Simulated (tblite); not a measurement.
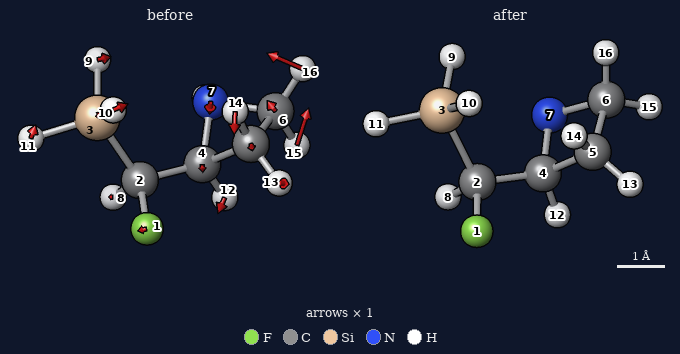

The structure of C4H10FNSi before (left) and after (right) a relaxation, at one scale. The red arrows give the displacements, at their true length.

A ball-and-stick model, seen at a tilt.

Theory: GFN2-xTB geometry optimisation, gas phase in tblite. 

### Describe what moved and what it gained.

The energy falls by 0.803 eV in 83 geometry steps. The atom that moves furthest after the best rigid fit is an H atom (0.93 Å). Largest moves by element: H 0.93 Å, N 0.36 Å, C 0.35 Å, F 0.23 Å, Si 0.19 Å. Near-neighbour distances that change, for instance: C–Si 1.838 → 1.923 Å, H–Si 1.504 → 1.465 Å, C–C 1.484 → 1.520 Å, H–N 1.046 → 1.013 Å. Among the angles between lasting bonds that change: C–C–H 117.5° → 109.8°, H–C–H 116.5° → 109.1°, H–C–H 116.8° → 109.6°. Among other motions, torsion angles change about C–C by about 30°, C–C by about 25°, C–N by about 25°. Cost: 1.6 s on 1 thread of Intel(R) Xeon(R) Processor @ 2.50GHz (shared host).
